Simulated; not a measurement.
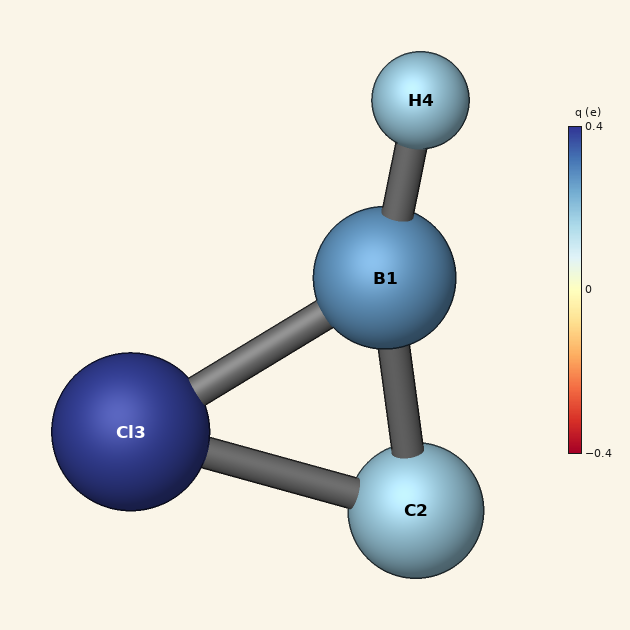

Atoms are coloured by their Mulliken charges. Charge +1, singlet. The geometry was computed by an optimisation with PBE-D4/def2-SVP. No frequency run is at hand to confirm it as a minimum. Method: RKS PBE-D4/def2-SVP.

List the Mulliken charges.

```
atom  value (e)
  B1       0.27
  C2       0.18
 Cl3       0.38
  H4       0.18
```

Mulliken values depend strongly on the basis set and can even reverse the polarity of a bond.

Cost: the run behind this (4 atoms in its input) needed 7 s on 2 threads of Arm Neoverse V1. The host was shared with other jobs. The program was a development build.
